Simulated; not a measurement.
## 2H-WS2 bilayer (2H stacking) in a perpendicular field

Wanted: the out-of-plane response of the 2H-WS2 bilayer (2H stacking). A positive field points along +c.

Program: an electronic-structure code. Level of theory: plane-wave DFT, PBE-D3(BJ), built-in PAW. Results are calculated unless marked as measured.

### Step 1. The starting structure

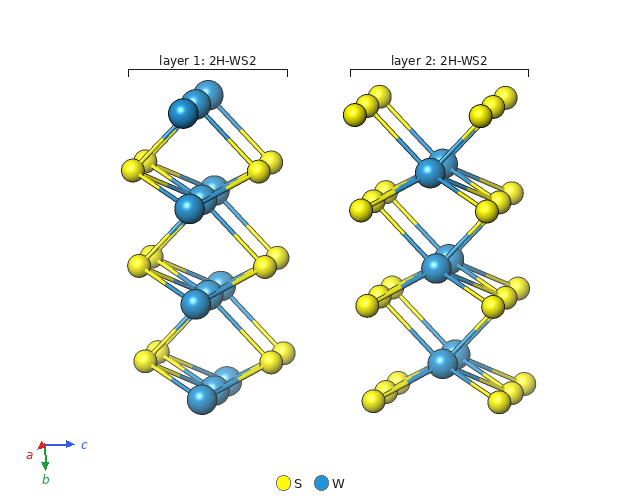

The starting structure, seen from the side, with the c axis across the page (sulfur yellow, tungsten blue). 2×3×1 cells are drawn. Bonds to atoms that aren't drawn are left out. Some periodic images of atoms are drawn too.

The cell holds 6 atoms: 4 S and 2 W. Its edges and angles: a = 3.180 Å, b = 3.180 Å, c = 50.951 Å, α = 90.0°, β = 90.0°, γ = 120.0°. Regions: layer 1: 2H-WS2, 3 atoms (2 S and 1 W); layer 2: 2H-WS2, 3 atoms (2 S and 1 W). Vacuum lies along c.

### Step 2. Relaxing the slab

The starting cell is a guess, so the in-plane lattice and the atoms are relaxed first, with the slab cut off from its images along the normal.

input.yaml reads:

```yaml
crystal:
  lattice:
    - [3.18, 0.0, 0.0]
    - [-1.59, 2.753960784, 0.0]
    - [0.0, 0.0, 50.9512404664]
  atoms:
    - { symbol: S, position: [0.3333333333, 0.6666666667, 0.4023454544] }
    - { symbol: W, position: [0.0, 0.0, 0.4364527716] }
    - { symbol: S, position: [0.3333333333, 0.6666666667, 0.4705600887] }
    - { symbol: S, position: [0.0, 0.0, 0.5294399113] }
    - { symbol: W, position: [0.3333333333, 0.6666666667, 0.5635472284] }
    - { symbol: S, position: [0.0, 0.0, 0.5976545456] }
  periodic: [true, true, false]
kpoints:
  mp_grid: { grid: [12, 12, 1] }
hamiltonian:
  xc: pbe
  dispersion: d3bj
scf:
  occupations: { method: fermi_dirac, width: 0.05 }
  convergence: { dr2_threshold: 1.0e-09 }
relax:
  f_tol: 0.004
  max_steps: 90
  cell: {}
output:
  write_potential: true
  write_density: true
  volumetric_format: npy
```

Command:

```bash
$ dft run input.yaml --threads 2 --pin off --max-ram 4096MiB --backend cpu --events-out ev --progress --plain --runs-dir out
```

Numbers of over 12 decimals in the logs are rounded to 6 here.

The program printed:

```text
Warning: relax.cell: scf.convergence.dr2_threshold = 1e-9 eV is looser than the 1.50734076334e-10 eV advised for a relaxation that steers and ends on the stress (1e-10 eV for each atom of the cell: 6, times the square of relax.cell.stress_2d_tol = 0.05 N/m over 20.0 Å (the atoms' height at the walk's start and 5 Å past either face), 2.506e-2 GPa, over a crystal's default 0.05). What an SCF threshold leaves in a stress goes as its square root, and in the free energy as the threshold itself, and one threshold admits the most on a small cell: [figures from the program's tests cut] Set scf.convergence.dr2_threshold to 1.50734076334e-10 eV or tighter. [rest of the remark cut]
Engine: dft, x86_64-unknown-linux-gnu
Pseudopotentials: kind: paw
Pseudopotential: S, paw, valence charge 6, recommended cutoff 420 eV (normal), S.paw
Pseudopotential: W, paw, valence charge 14, recommended cutoff 420 eV (normal), W.paw
Functional definition: PBE
  parameter kappa = 0.804
  parameter beta = 0.066725
  exchange = pbe_x(kappa = kappa, mu = beta*pi^2/3)
  correlation = pbe_c(beta = beta)
Crystal: 6 atoms, lattice volume = 446.210 Å³
Basis set: ecut = 420 eV, 8763 PW (Γ), exchange–correlation on 48×48×720 points (8 copies of the dense FFT grid, shifted against one another)
Bands: 32, of which v1, the nominal top of the filled ones, is band 26 counted from 1 (25 counted from 0)
Symmetry: 12 space group operations
Space group: P-3m1 (ITA 164), of the structure as read, at distance tolerance 7.6e-5 Å
k-points: 19 of 144
Non-local potential: S, projectors of the file, l = 0: 2, l = 1: 2, l = 2: 2
Non-local potential: W, projectors of the file, l = 0: 3, l = 1: 2, l = 2: 2, l = 3: 1
PAW form: soft (Blöchl's): semilocal exchange-correlation on the pseudo side does not see the compensation charge
PAW one-centre angular grid: S, 110 points (default); XC on 64 Gauss nodes
PAW one-centre angular grid: W, 590 points (default); XC on 64 Gauss nodes
Initial density: superposition of atomic densities (neutral atoms: chi_scale 0, normalization atom), corrected by the library's trained network
Initial wavefunctions: pseudopotential atomic-orbital guess
Functional: x = pbe(κ = 0.804, μ = 0.219515), c = pbe(β = 0.066725)
SCF iter   1: F=—  HF=-24383.987682 eV  |F-HF|=—  |Δ(HF+E_count)|=         —  Δρ=2.69e-3  dr2=7.74e-2  ethr=1.77e-3  ⟨swp⟩=12.7  Hψ=4375  notcnv=0
preconditioner: auto → Resta (q_TF=auto, 1.907 Å⁻¹)  ε∞=2.9  [insulator: Δε(μ)=1.178 eV  Ē_g=7.694 eV  σ=0.050 eV  W_gap=1.00  n_scr=30 (ndim 8)  ℏωp=10.5 eV  f_vac=0.730  D(μ)=0.00/eV (n_scr^D=0)  ε∞_Penn≈2.9  vacuum switching on, ρ_ref=4.3e-3 e/Å³]
SCF iter   2: F=—  HF=-24384.006772 eV  |F-HF|=—  |Δ(HF+E_count)|=   1.91e-2  Δρ=2.27e-3  dr2=1.68e-1  ethr=1.49e-4  ⟨swp⟩=4.4  Hψ=1566  notcnv=0  defer=17
SCF iter   3: F=—  HF=-24383.995879 eV  |F-HF|=—  |Δ(HF+E_count)|=   1.09e-2  Δρ=1.11e-3  dr2=4.33e-3  ethr=1.49e-4  ⟨swp⟩=3.2  Hψ=1042  notcnv=0  defer=15
SCF iter   4: F=—  HF=-24383.999143 eV  |F-HF|=—  |Δ(HF+E_count)|=   3.26e-3  Δρ=2.90e-4  dr2=1.04e-3  ethr=8.33e-6  ⟨swp⟩=3.4  Hψ=1347  notcnv=0  defer=15
SCF iter   5: F=—  HF=-24383.999051 eV  |F-HF|=—  |Δ(HF+E_count)|=   9.18e-5  Δρ=8.22e-5  dr2=8.25e-5  ethr=2.00e-6  ⟨swp⟩=2.8  Hψ=1007  notcnv=0  defer=15
SCF iter   6: F=—  HF=-24383.999014 eV  |F-HF|=—  |Δ(HF+E_count)|=   3.70e-5  Δρ=3.21e-5  dr2=4.69e-6  ethr=1.59e-7  ⟨swp⟩=3.3  Hψ=1295  notcnv=0  defer=15
SCF iter   7: F=—  HF=-24383.998888 eV  |F-HF|=—  |Δ(HF+E_count)|=   1.26e-4  Δρ=7.88e-6  dr2=5.25e-7  ethr=9.03e-9  ⟨swp⟩=3.3  Hψ=1379  notcnv=0  defer=15
SCF iter   8: F=—  HF=-24383.998888 eV  |F-HF|=—  |Δ(HF+E_count)|=   2.58e-7  Δρ=2.64e-6  dr2=5.81e-8  ethr=1.01e-9  ⟨swp⟩=2.9  Hψ=1173  notcnv=0  defer=15
SCF iter   9: F=—  HF=-24383.998888 eV  |F-HF|=—  |Δ(HF+E_count)|=   1.98e-9  Δρ=5.00e-7  dr2=1.19e-9  ethr=1.12e-10  ⟨swp⟩=3.6  Hψ=1384  notcnv=0  defer=15
SCF iter  10: F=-24383.998888 eV  HF=-24383.998888 eV  |F-HF|=8.84e-10  |Δ(HF+E_count)|=   4.82e-9  Δρ=1.14e-7  dr2=8.00e-11  ethr=1.92e-12  ⟨swp⟩=12.8  Hψ=5346  notcnv=0
SCF 1 converged in 10 iterations: F = -24383.998888 eV  dr2 = 8.00e-11
  greatest PAW one-centre occupation: 1.000 electrons in one spin orbital (limit 2), on the W atom at site 4 (counted from 0), in its partial waves of l = 0
relax step   1: F+E_penalty+E_count = -24383.99888805 eV  Δ(F+E_penalty+E_count) = +0.000e0 eV  max|allowed force component| = 2.684e0 eV/Å  Δτ_max = 0.0000 Å  P = -12.920 N/m  Ω = 446.210 Å³  fix = [c, alpha, beta]  reactions: c -0.000 N/m  (10 SCF iters, accepted)
Crystal: 6 atoms, lattice volume = 441.907 Å³
Basis set: ecut = 420 eV, 8535 PW (Γ), exchange–correlation on 48×48×720 points (8 copies of the dense FFT grid, shifted against one another)
Initial density: handed on by an earlier stage of this run
Initial wavefunctions: those handed on with the density
iter 1 solved again at ethr=9.42e-4 eV; its pass at ethr=3.10e-3 eV (dr2=4.90e-1 eV) is discarded
SCF iter   1: F=—  HF=-24385.043898 eV  |F-HF|=—  |Δ(HF+E_count)|=         —  Δρ=8.30e-3  dr2=5.20e-1  ethr=9.42e-4  ⟨swp⟩=2.0  Hψ=5397  notcnv=0
eigensolver tolerance schedule calibrated: the retry pair's looser diagonalisation under-reported the residual by θ = 0.06 (0.11/decade); ethr = c·dr2/N_el runs at the constant in force after the calibration composes with the one it found (an armed cap, an earlier calibration), c = 7.9e-2
preconditioner: auto → Resta (q_TF=auto, 1.910 Å⁻¹)  ε∞=2.6  [insulator: Δε(μ)=1.365 eV  Ē_g=8.405 eV  σ=0.050 eV  W_gap=1.00  n_scr=30 (ndim 8)  ℏωp=10.6 eV  f_vac=0.740  D(μ)=0.00/eV (n_scr^D=0)  ε∞_Penn≈2.6  vacuum switching on, ρ_ref=5.1e-3 e/Å³]
SCF iter   2: F=—  HF=-24384.975506 eV  |F-HF|=—  |Δ(HF+E_count)|=   6.84e-2  Δρ=4.49e-3  dr2=1.90e-1  ethr=7.94e-4  ⟨swp⟩=4.3  Hψ=1277  notcnv=0  defer=1
SCF iter   3: F=—  HF=-24384.943422 eV  |F-HF|=—  |Δ(HF+E_count)|=   3.21e-2  Δρ=2.36e-3  dr2=2.10e-2  ethr=2.90e-4  ⟨swp⟩=4.0  Hψ=1352  notcnv=0  defer=14
SCF iter   4: F=—  HF=-24384.940038 eV  |F-HF|=—  |Δ(HF+E_count)|=   3.38e-3  Δρ=5.18e-4  dr2=1.67e-3  ethr=3.21e-5  ⟨swp⟩=3.3  Hψ=1246  notcnv=0  defer=14
SCF iter   5: F=—  HF=-24384.940169 eV  |F-HF|=—  |Δ(HF+E_count)|=   1.31e-4  Δρ=2.51e-4  dr2=2.16e-3  ethr=2.55e-6  ⟨swp⟩=3.6  Hψ=1383  notcnv=0  defer=14
SCF iter   6: F=—  HF=-24384.939977 eV  |F-HF|=—  |Δ(HF+E_count)|=   1.92e-4  Δρ=8.42e-5  dr2=3.87e-5  ethr=2.55e-6  ⟨swp⟩=2.6  Hψ=861  notcnv=0  defer=13
SCF iter   7: F=—  HF=-24384.940082 eV  |F-HF|=—  |Δ(HF+E_count)|=   1.05e-4  Δρ=2.46e-5  dr2=4.34e-6  ethr=5.91e-8  ⟨swp⟩=3.5  Hψ=1438  notcnv=0  defer=13
[...]
SCF iter   4: F=—  HF=-24385.001783 eV  |F-HF|=—  |Δ(HF+E_count)|=   4.95e-3  Δρ=1.34e-3  dr2=1.52e-2  ethr=1.69e-4  ⟨swp⟩=2.9  Hψ=978  notcnv=0  defer=8
SCF iter   5: F=—  HF=-24385.001023 eV  |F-HF|=—  |Δ(HF+E_count)|=   7.59e-4  Δρ=4.89e-4  dr2=1.28e-3  ethr=2.91e-5  ⟨swp⟩=2.9  Hψ=1148  notcnv=0  defer=5
SCF iter   6: F=—  HF=-24385.002850 eV  |F-HF|=—  |Δ(HF+E_count)|=   1.83e-3  Δρ=9.33e-4  dr2=6.02e-3  ethr=2.45e-6  ⟨swp⟩=3.8  Hψ=1562  notcnv=0  defer=3
SCF iter   7: F=—  HF=-24385.000960 eV  |F-HF|=—  |Δ(HF+E_count)|=   1.89e-3  Δρ=1.10e-4  dr2=9.80e-5  ethr=2.45e-6  ⟨swp⟩=3.1  Hψ=1322  notcnv=0  defer=3
SCF iter   8: F=—  HF=-24385.000947 eV  |F-HF|=—  |Δ(HF+E_count)|=   1.34e-5  Δρ=8.25e-6  dr2=7.19e-7  ethr=1.89e-7  ⟨swp⟩=3.4  Hψ=1410  notcnv=0  defer=3
SCF iter   9: F=—  HF=-24385.000818 eV  |F-HF|=—  |Δ(HF+E_count)|=   1.29e-4  Δρ=1.94e-6  dr2=2.64e-8  ethr=1.38e-9  ⟨swp⟩=4.4  Hψ=1625  notcnv=0  defer=4
SCF iter  10: F=-24385.000818 eV  HF=-24385.000818 eV  |F-HF|=1.06e-10  |Δ(HF+E_count)|=   1.57e-8  Δρ=4.44e-7  dr2=7.77e-10  ethr=1.92e-12  ⟨swp⟩=12.7  Hψ=6673  notcnv=0
SCF 3 converged in 10 iterations: F = -24385.000818 eV  dr2 = 7.77e-10
relax step   3: F+E_penalty+E_count = -24385.00081796 eV  Δ(F+E_penalty+E_count) = -6.086e-2 eV  max|allowed force component| = 1.393e-1 eV/Å  Δτ_max = 0.1924 Å  P = -0.247 N/m  Ω = 438.797 Å³  energy of the carried Pulay correction = +2.705e-4 eV  fix = [c, alpha, beta]  reactions: c -0.000 N/m  (10 SCF iters, accepted)
[...]
relax step   4: F+E_penalty+E_count = -24384.99888382 eV  Δ(F+E_penalty+E_count) = +1.934e-3 eV  max|allowed force component| = 4.307e-2 eV/Å  Δτ_max = 0.1127 Å  P = +0.198 N/m  Ω = 439.620 Å³  energy of the carried Pulay correction = +2.403e-4 eV  fix = [c, alpha, beta]  (11 SCF iters, rejected (line search))
[...]
relax step   5: F+E_penalty+E_count = -24385.00423416 eV  Δ(F+E_penalty+E_count) = -3.416e-3 eV  max|allowed force component| = 6.979e-3 eV/Å  Δτ_max = 0.0371 Å  P = +0.042 N/m  Ω = 439.549 Å³  energy of the carried Pulay correction = +2.429e-4 eV  fix = [c, alpha, beta]  reactions: c +0.000 N/m  (10 SCF iters, accepted)
[...]
relax step   6: F+E_penalty+E_count = -24385.00431506 eV  Δ(F+E_penalty+E_count) = -8.090e-5 eV  max|allowed force component| = 1.232e-3 eV/Å  Δτ_max = 0.0104 Å  P = -0.000 N/m  Ω = 439.722 Å³  energy of the carried Pulay correction = +2.365e-4 eV  fix = [c, alpha, beta]  reactions: c -0.000 N/m  (9 SCF iters, accepted)
Initial wavefunctions: pseudopotential atomic-orbital guess (no wavefunctions were taken with the density)
iter 1 solved again at ethr=1.22e-7 eV; its pass at ethr=3.10e-3 eV (dr2=6.35e-5 eV) is discarded
SCF iter   1: F=—  HF=-24385.004265 eV  |F-HF|=—  |Δ(HF+E_count)|=         —  Δρ=1.20e-5  dr2=9.14e-8  ethr=1.22e-7  ⟨swp⟩=7.3  Hψ=8110  notcnv=0
preconditioner: auto → Resta (q_TF=auto, 1.911 Å⁻¹)  ε∞=2.6  [insulator: Δε(μ)=1.352 eV  Ē_g=8.428 eV  σ=0.050 eV  W_gap=1.00  n_scr=30 (ndim 8)  ℏωp=10.6 eV  f_vac=0.745  D(μ)=0.00/eV (n_scr^D=0)  ε∞_Penn≈2.6  vacuum switching on, ρ_ref=5.2e-3 e/Å³]
SCF iter   2: F=—  HF=-24385.004048 eV  |F-HF|=—  |Δ(HF+E_count)|=   2.17e-4  Δρ=6.10e-6  dr2=2.49e-8  ethr=1.76e-10  ⟨swp⟩=5.2  Hψ=2109  notcnv=0
SCF iter   3: F=—  HF=-24385.004048 eV  |F-HF|=—  |Δ(HF+E_count)|=   1.66e-8  Δρ=1.44e-6  dr2=2.90e-8  ethr=4.78e-11  ⟨swp⟩=3.1  Hψ=1275  notcnv=0
SCF iter   4: F=-24385.004048 eV  HF=-24385.004048 eV  |F-HF|=9.46e-11  |Δ(HF+E_count)|=   4.26e-9  Δρ=3.60e-7  dr2=4.07e-10  ethr=1.92e-12  ⟨swp⟩=16.4  Hψ=6783  notcnv=0
SCF 7 converged in 4 iterations: F = -24385.004048 eV  dr2 = 4.07e-10
relax step   7: F+E_penalty+E_count = -24385.00404822 eV  Δ(F+E_penalty+E_count) = +2.668e-4 eV  max|allowed force component| = 1.235e-3 eV/Å  Δτ_max = 0.0000 Å  P = +0.004 N/m  Ω = 439.722 Å³  fix = [c, alpha, beta]  reactions: c +0.000 N/m  stress off target by 4.05e-3 N/m on what of the cell is left free  SCF on the basis re-selected at this cell (its energy is not comparable with the rows above)  (4 SCF iters)
basis re-selected at this cell: Δ(F+E_penalty+E_count) = +2.668e-4 eV, ΔP = +0.004 N/m vs the last step (what re-selecting the basis moved, of the pressure what is left beyond the Pulay correction that the steps carried, after the strain that the cell walked since its last selection, with what the two solves' SCF thresholds leave and, on support functions, any second-order correction that the steps lacked; it is no m [...]
WARN: The output density's exchange-correlation potential varies sharply where the density is thin. Do not read a vacuum level from v_tot or v_xc, or from such a field of the output density. On a cell that repeats whose density bears no net charge and no dipole along the vacuum's axis use v_es (v_loc + v_h of the components); under efield.dipole_correction with no amplitude use v_es + v_field, which holds any externa [...]
SCF converged after 4 iterations
Free energy (F): -24385.004048 eV
Harris-Foulkes:  -24385.004048 eV  (|F-HF|=9.46e-11)
Internal energy: -24385.004048 eV  (E = F + TS)
E sigma→0 (E₀):  -24385.004048 eV
Entropy (-TS):   -0.000000 eV (-0.000 meV/atom)
Fermi energy:    -4.633429 eV
--- Per-component energies (eV) ---
  E_band       = -1244.906683
  E_kinetic    = 1333.567853
  E_local      = -257659.489894  (includes V_loc(G=0)·N_el)
  E_nonlocal   = 114.698937
  E_hartree    = 128033.573352
  E_xc         = -924.722781
  E_vxc        = -830.610962  (∫ρ·V_xc dr)
  E_paw        = -19526.293198  (= ΣΔE_a)
  E_vpaw       = -270.222181  (= ΣTr[D̂ρ^β])
  E_aug_tail   = -0.000124  (compensation charges beyond the density's cutoff)
  E_ewald      = 124245.878752
  E_disp       = -2.216945  (pairwise vdW)
  E_smearing   = -0.000000  (= −TS)
  E_closure    = -0.000000  (closes the sum)
  Σ components = -24385.004048   (vs F -24385.004048, Δ=0.00e0)
--- Forces (eV/Å), atoms counted from 1 ---
  atom   1  S      0.00000000     0.00000000     0.00076473
  atom   2  W     -0.00000000    -0.00000000    -0.00123538
  atom   3  S     -0.00000000     0.00000000    -0.00086736
  atom   4  S      0.00000000    -0.00000000     0.00086736
  atom   5  W      0.00000000     0.00000000     0.00123538
  atom   6  S      0.00000000    -0.00000000    -0.00076473
  max |Σ_I F_I| component: 2.31e-18 eV/Å
--- 2D stress c σ (N/m, compression-positive) ---
        0.004047       0.000000       0.000000
       -0.000000       0.004047       0.000000
        0.000000       0.000000       0.000000
  P = ½ c Tr σ = 0.0040 N/m
--- Band table (eV; the first three rows and the last of 19) ---
  k-point 0: bands = [... 22 lower, -7.2438, -7.2438, -6.0169, -5.2665, -2.7690, -2.7690, -2.7510, -2.7510, ... 2 higher]
  k-point 1: bands = [... 22 lower, -7.2022, -6.8949, -6.0353, -5.4341, -2.8997, -2.8674, -2.8543, -2.7982, ... 2 higher]
  k-point 2: bands = [... 22 lower, -7.2872, -6.8877, -6.1928, -5.9503, -3.4203, -3.1255, -3.0249, -2.8826, ... 2 higher]
  k-point 18: bands = [... 22 lower, -8.0861, -8.0861, -5.7604, -5.6400, -3.7605, -3.7605, -2.7685, -2.0923, ... 2 higher]
  the weakly bound empty levels are not read free of the cell's end (no_gap_told)
--- Relaxed structure (6 steps of the walk, 5 accepted, 1 SCFs on fresh bases) ---
  F+E_penalty+E_count = -24385.00404822 eV   max|allowed force component| = 1.235e-3 eV/Å   (the final SCF, on the basis selected at the relaxed cell)
  cell:  # Å, volume = 439.7218 Å³
    - [3.156794, 0, 0]
    - [-1.578397, 2.733864, 0]
    - [0, 0, 50.9512404664]
  atoms:
    - { symbol: S, position: [0.333333, 0.666667, 0.409380] }
    - { symbol: W, position: [1.1546305745930005e-17, -5.0885221963063393e-17, 0.440322] }
    - { symbol: S, position: [0.333333, 0.666667, 0.471227] }
    - { symbol: S, position: [8.856695411076195e-18, -5.088522196306341e-17, 0.528773] }
    - { symbol: W, position: [0.333333, 0.666667, 0.559678] }
    - { symbol: S, position: [5.080479360999877e-18, -5.088522196306341e-17, 0.590620] }
```

It took 3.6 min on 2 threads of Intel Xeon at 2.50GHz (Skylake/Cascade Lake), shared host; peak memory 0.79 GiB; 6.5 min of CPU time.

Relaxation path:

```
step  energy less that of the first step (eV)  largest force component (eV/Å)  volume (Å³)
   1                                   0.0000                          2.6840       446.21
   2                                  -0.9411                          0.6414       441.91
   3                                  -1.0019                          0.1393       438.80
   4                                  -1.0000                          0.0431       439.62
   5                                  -1.0053                          0.0070       439.55
   6                                  -1.0054                          0.0012       439.72
  7*                                  -1.0052                          0.0012       439.72
```

Relaxation steps marked * repeat the geometry before them on a plane-wave basis chosen anew for their cell, so energy and pressure can jump there. Relaxation step 4 was tried and not accepted.

The run keeps the 12 symmetry operations that it works with, so distortions that break them were not tested.

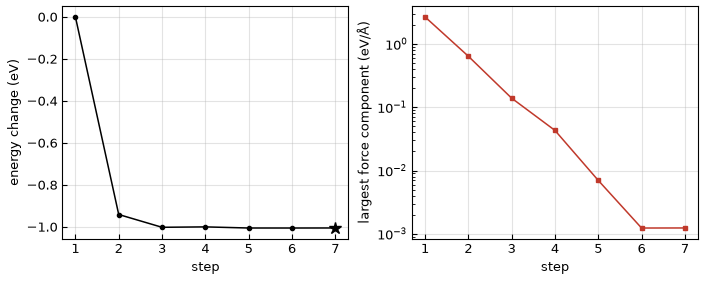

Energy and largest force along the relaxation. Stars mark steps on a basis chosen anew.

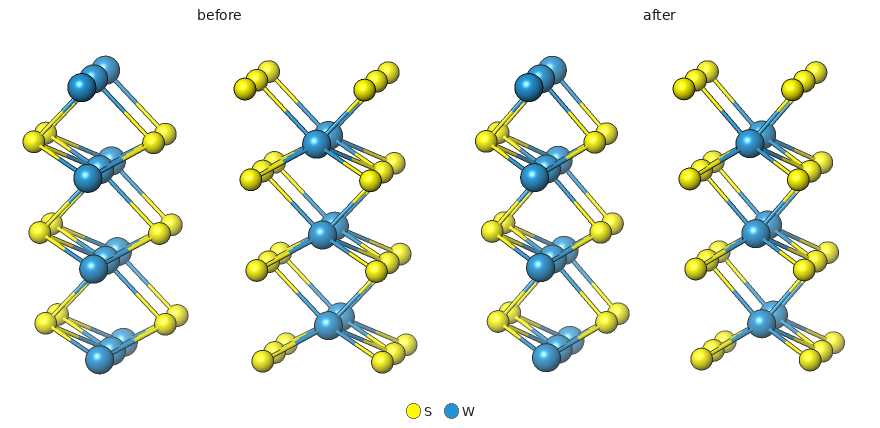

Before and after, at one scale. Bonds to atoms that aren't drawn are left out.

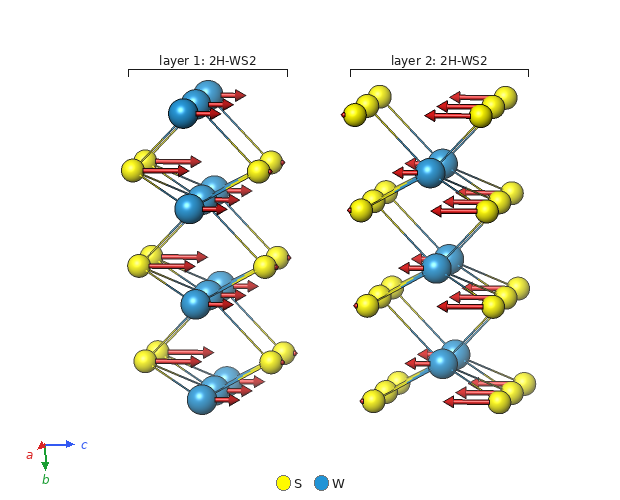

Displacements in the relaxation, exaggerated, measured against the changing cell; the longest in the cell stands for 0.36 Å. Bonds to atoms that aren't drawn are left out. 2×3×1 cells are drawn. Some periodic images of atoms are drawn too.

```
cell as run  before  after  change
      a (Å)   3.180  3.157  -0.7 %
      b (Å)   3.180  3.157  -0.7 %
```

The atoms that moved most (Å, along periodic axes as changes of fractional coordinates times the final cell, across vacuum about the mean position):

```
atom     dx     dy      dz  length
  S6  0.000  0.000  -0.358   0.358
  S1  0.000  0.000   0.358   0.358
  W2  0.000  0.000   0.197   0.197
  W5  0.000  0.000  -0.197   0.197
  S4  0.000  0.000  -0.034   0.034
  S3  0.000  0.000   0.034   0.034
```

The relaxed structure:

```xyz
6
Lattice="3.1568 0.0000 0.0000 -1.5784 2.7339 0.0000 0.0000 0.0000 50.9512" Properties=species:S:1:pos:R:3
S     0.0000    1.8226   20.8584
W     0.0000    0.0000   22.4350
S     0.0000    1.8226   24.0096
S     0.0000    0.0000   26.9417
W     0.0000    1.8226   28.5163
S     0.0000    0.0000   30.0928
```

The lattice constant a goes from 3.180 to 3.157 Å.

[end of part 1 of 3]

[Logs are printed without paths, hosts, clocks, repeated set-up lines and the standing remarks that a program may print on its own settings, such as how far it seeks lower states.]

[Hosts, paths, dates, database ids (printed as entryN), source tags and the programs' standing remarks are cut or masked in the printed files.]

[Maps of the electrostatic potential energy from the program leave out the sawtooth potential of an applied field or a dipole correction, so their vacuum need not be flat; planar profiles and work functions include it.]
